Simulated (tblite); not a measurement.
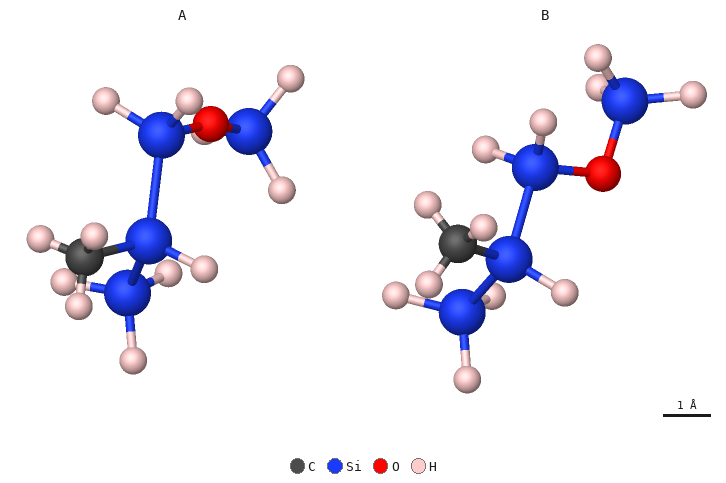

Two geometries of CH$_{12}$OSi$_{4}$, drawn at one scale. One is the start of a relaxation, the other its converged end. The picture is a ball-and-stick view, seen from a free direction.

Theory: tblite, GFN2-xTB geometry optimisation, gas phase. 

> Which one is relaxed?

Structure A is the relaxed one. The atom that moves furthest after the best rigid fit is an H atom (2.35 Å). Largest moves by element: H 2.35 Å, O 1.35 Å, Si 1.11 Å, C 0.36 Å. Some distances before and after: Si–Si 2.761 → 3.202 Å, Si–Si 2.223 → 2.331 Å, O–Si 1.705 → 1.612 Å, O–Si 1.722 → 1.629 Å. Bond angles that change, for instance: Si–O–Si 107.4° → 162.3°, Si–Si–H 110.1° → 119.1°, Si–Si–Si 107.3° → 116.0°. Among other motions, groups turn about O–Si by about 155°, O–Si by about 150°, Si–Si by about 35°. The energy falls by 1.133 eV in 224 geometry steps. The run took 2.1 s on 1 thread of Arm Neoverse V1, with other jobs on the host.
